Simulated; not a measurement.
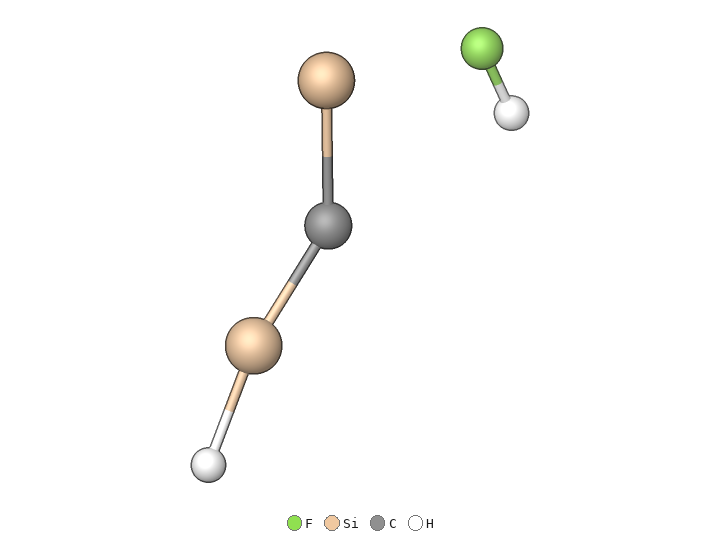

A ball-and-stick model of a molecule.

State: charge +1, singlet. Computed geometry: PBE-D4/def2-SVP optimisation. No frequency run is at hand to confirm it as a minimum.

What does the picture show?

It has 6 atoms: 1 carbon, 2 hydrogen, 1 fluorine and 2 silicon (CH₂FSi₂⁺). Judged by distances it falls into 2 fragments: HF, CHSi2. This geometry has Cs symmetry. All atoms lie on one plane. Coordination, clear cases only: 1 C bent.

Run time: a run of the calculation behind this (6 atoms in its input) took 15 s on 2 threads of Intel Xeon Platinum 8259CL. The host was shared, so the time is rough. The program was a development build.
